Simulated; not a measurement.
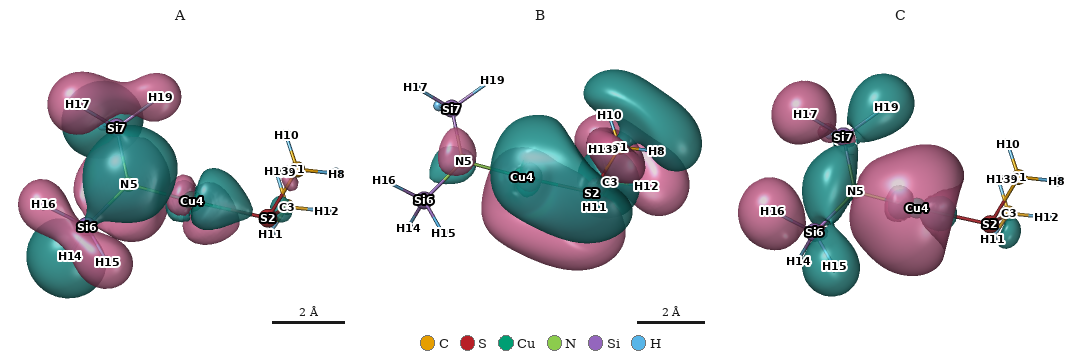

The picture shows: C2H12CuNSSi2. Three frontier orbitals at ±0.05 Å⁻³ᐟ² (teal and pink are the two phases), in no order.

Geometry: PBE0-D4/def2-TZVP.

Level of theory: RKS PBE0-D4/def2-TZVPP.

```xyz
19

C    -2.0372   -1.1605    1.9372
S    -1.1743   -1.8502    0.5151
C     0.1696   -2.7185    1.3407
Cu   -0.2594   -0.1597   -0.4820
N     0.5175    1.3197   -1.2608
Si    0.4228    1.5081   -2.9506
Si    1.4220    2.2884   -0.1941
H    -2.4272   -1.9745    2.5494
H    -2.8666   -0.5685    1.5522
H    -1.3771   -0.5224    2.5231
H     0.8006   -3.1460    0.5625
H    -0.2440   -3.5209    1.9525
H     0.7589   -2.0361    1.9517
H     1.5150    0.8152   -3.7053
H    -0.8565    0.9502   -3.4849
H     0.4903    2.9489   -3.3463
H     1.3136    3.7446   -0.5151
H     2.8869    1.9764   -0.1596
H     0.9452    2.1057    1.2144
```

> Which picture is the HOMO−1, the HOMO and the LUMO?

C is the HOMO−1 (−6.74 eV). By Hirshfeld shares it lies mainly on Cu4 (about 60 %) and N5 (about 15 %). A is the HOMO (−6.08 eV). Its weight (Hirshfeld) is mainly on N5 (about 45 %), Cu4 (about 15 %), Si7 (about 10 %), Si6 (about 10 %) and H14 (about 5 %). B is the LUMO (−0.59 eV). By Hirshfeld shares it lies mainly on S2 (about 35 %), Cu4 (about 20 %), C1 (about 10 %) and C3 (about 10 %).

> What is the HOMO–LUMO gap?

5.49 eV between the orbital energies.

Timing: the PBE0-D4/def2-TZVPP single point behind this (19 atoms in its input) took 8.5 s of wall time on one NVIDIA H100 GPU, with 2 threads (processor not recorded). Command: `dft run in.yaml --threads 2 --pin off --events-out ev --progress --plain --max-ram 32768MiB --backend cuda --devices 0, --max-vram 18GiB`. The GPU was shared, and the program was a development build.
